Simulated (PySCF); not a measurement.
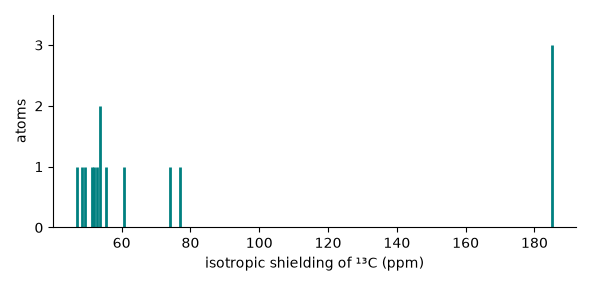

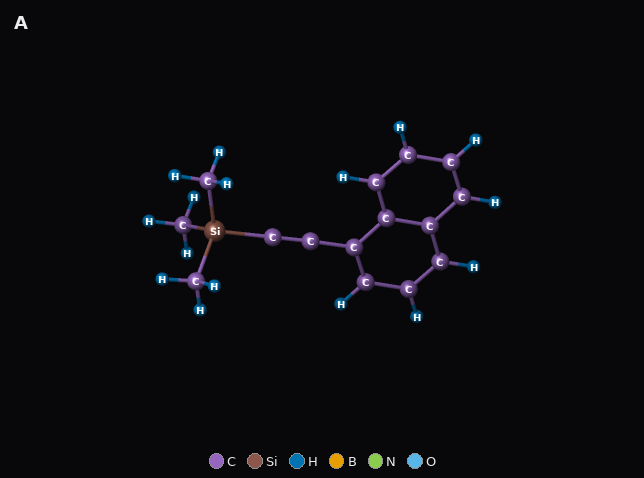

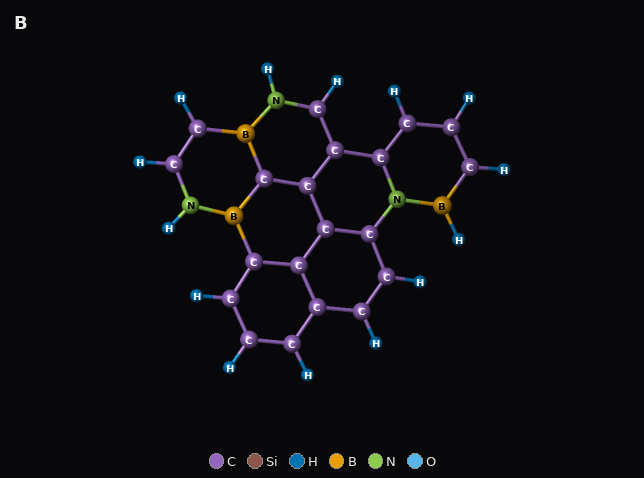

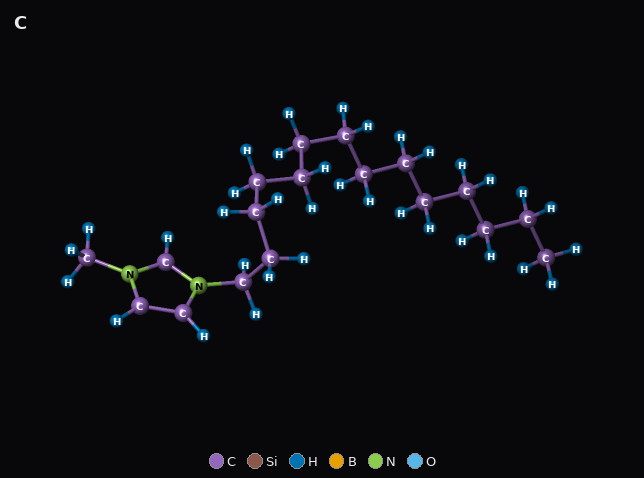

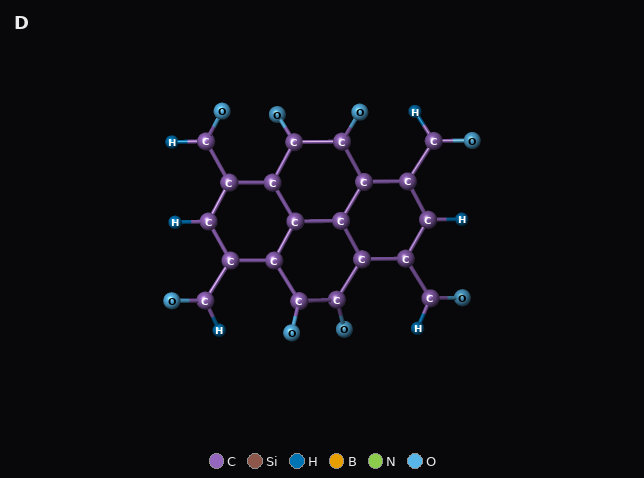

The sticks are computed shieldings of one of the molecules, for one fixed geometry (GFN2-xTB) with near-equal lines merged to their mean. Low shielding means a high chemical shift. Method: GIAO mPW1PW91/pcSseg-1 NMR shielding, non-relativistic, gas phase (PySCF 2.14.0).

Match the spectrum to a structure.

Answer. A, `C[Si](C)(C)C#Cc1cccc2ccccc12`. Its 15 C atoms give lines at 47.0, 48.4, 49.4, 51.3, 52.0, 52.9, 53.8 (2 atoms), 55.4, 60.8, 73.9, 77.0, 185.0 (3 atoms) ppm.

The geometry is semi-empirical. Around B, Si such bond lengths and angles can be off by a tenth of an ångström or more and by several degrees, and values that hang on the shape move with them.

Run times: 4 timed runs behind this (mPW1PW91/pcSseg-1 NMR shielding; inputs of 32 to 55 atoms) took 85 s to 4.4 min of wall time each, on 1 to 2 threads of Arm Neoverse N1 or Intel Xeon at 2.5 GHz. The hosts were shared, so the times are rough.
